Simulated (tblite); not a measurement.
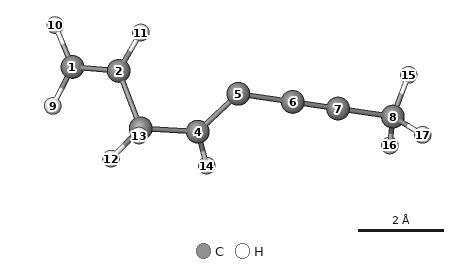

Starting structure of C₈H₉ (multiplicity 2). A ball-and-stick model, seen at a tilt.

All numbers below come from GFN2-xTB geometry optimisation, gas phase (tblite 0.8.0).

```xyz
17

C    -3.5537    0.7522    0.0862
C    -2.5632   -0.1218   -0.0701
C    -1.7124   -0.0377   -1.3032
C    -0.3395    0.2260   -0.8315
C     0.2834   -0.5872    0.0430
C     1.6334   -0.2208    0.4241
C     2.7591    0.1054    0.7521
C     4.1217    0.5026    1.1512
H    -3.7000    1.4726   -0.7001
H    -4.2000    0.7186    0.9881
H    -2.3634   -0.8846    0.7008
H    -2.1215    0.8389   -1.8755
H    -1.8190   -0.9390   -1.9176
H     0.1631    1.1013   -1.2047
H     4.2259    0.3381    2.2394
H     4.3402    1.5462    0.8921
H     4.8387   -0.1494    0.6159
```

Predict the outcome.

Answer. The atom that moves furthest after the best rigid fit is C5 (1.69 Å). By element the largest moves are C 1.69 Å, H 1.51 Å. Among the contacts that change: C5–C6 1.450 → 1.315 Å, C4–C5 1.347 → 1.298 Å, C3–C4 1.475 → 1.521 Å, C7–C8 1.474 → 1.439 Å. Among the angles between lasting bonds that change: C4–C5–C6 116.7° → 164.9°, H9–C1–H10 122.3° → 116.2°, C3–C2–H11 120.7° → 115.1°. Among other motions, groups turn about C3–C4 by about 60°. After 169 geometry steps the energy has fallen by 98.9 kJ/mol. The run took 3 s on 1 thread of AMD EPYC (shared host).

History of the run:

```csv
step,"E − E(0), kJ/mol"
0,0.00
1,-26.59
2,-36.77
3,-45.15
4,-47.97
5,-50.43
6,-53.47
7,-55.85
8,-57.90
9,-59.23
10,-60.84
18,-71.73
27,-80.39
35,-87.41
43,-91.39
52,-93.09
60,-94.60
69,-95.26
77,-95.73
85,-96.54
94,-96.87
102,-97.33
110,-97.58
119,-97.78
127,-97.99
136,-98.06
144,-98.13
152,-98.38
161,-98.84
169,-98.93
```

The structure at the end:

```xyz
17

C    -3.8500    0.3237   -0.2436
C    -2.6040    0.0202    0.0726
C    -1.4876   -0.0938   -0.9155
C    -0.5558    1.0973   -0.7519
C     0.6605    1.0264   -0.3055
C     1.8229    0.6171    0.1542
C     2.9455    0.3600    0.5830
C     4.2365   -0.0254    1.0883
H    -4.1535    0.4808   -1.2663
H    -4.6220    0.4197    0.5010
H    -2.3197   -0.1258    1.1067
H    -1.8839   -0.0936   -1.9338
H    -0.9269   -1.0152   -0.7476
H    -1.0024    2.0498   -1.0159
H     4.1282   -0.5728    2.0269
H     4.8555    0.8568    1.2711
H     4.7497   -0.6639    0.3666
```

The end point in the same view:

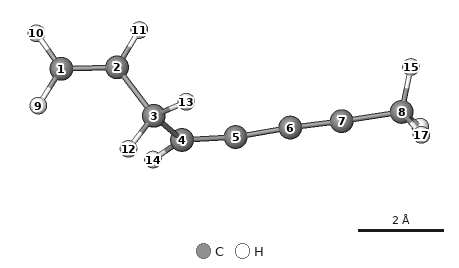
